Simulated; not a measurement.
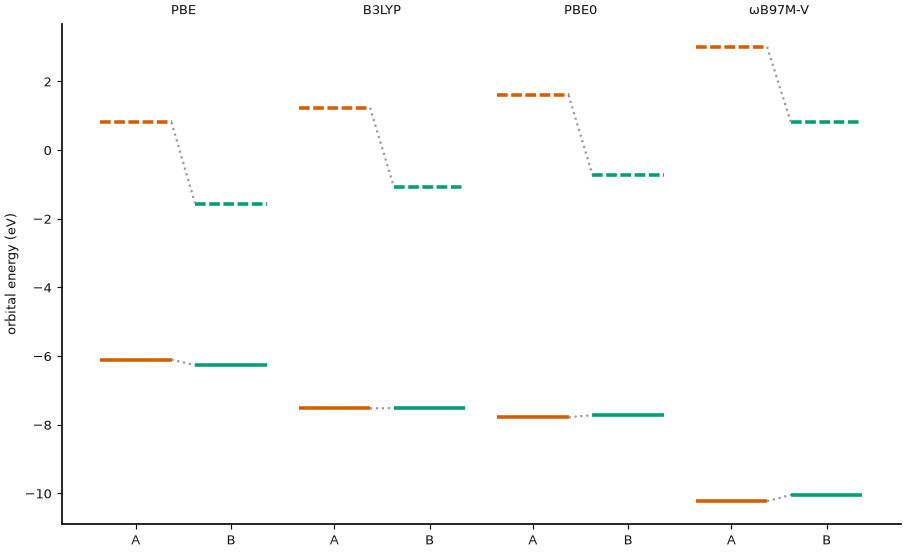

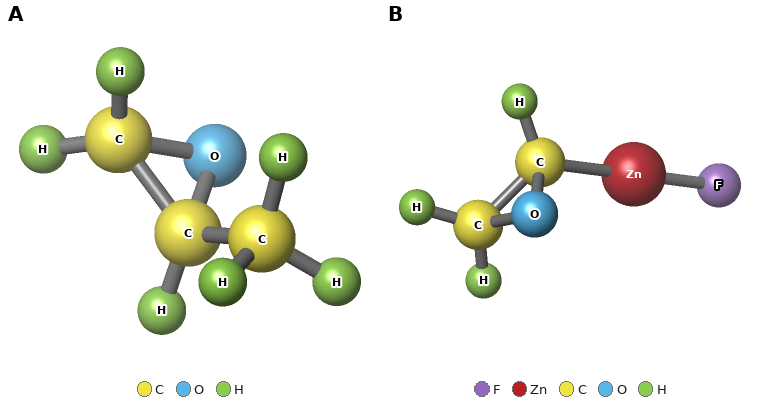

One change: A, C₃H₆O (SMILES C[C@H]1CO1), becomes B, C₂H₃FOZn (SMILES [F][Zn][C@H]1CO1). CH₃ on C is replaced by ZnF (bound through Zn). HOMO (solid) and LUMO (dashed) computed in def2-TZVPP at PBE0-D4/def2-TZVP geometries, both minima by their frequencies, gas phase. Empty levels above zero depend strongly on the basis.

What does the change do to HOMO and LUMO?

Answer. PBE: the HOMO falls by 0.17 eV, the LUMO falls by 2.39 eV, and the separation goes from 6.91 to 4.69 eV. B3LYP: the HOMO hardly moves, the LUMO falls by 2.30 eV, and the separation goes from 8.76 to 6.45 eV. PBE0: the HOMO rises by 0.06 eV, the LUMO falls by 2.32 eV, and the separation goes from 9.38 to 7.00 eV. ωB97M-V: the HOMO rises by 0.18 eV, the LUMO falls by 2.20 eV, and the separation goes from 13.23 to 10.85 eV.

Do the functionals agree on the effect?

Answer. Not on every direction; the HOMO shift lies between −0.17 and 0.18 eV and the LUMO shift between −2.39 and −2.20 eV, while the separations themselves differ by up to 6.3 eV between functionals.

Caveats: one conformer of each flexible molecule.
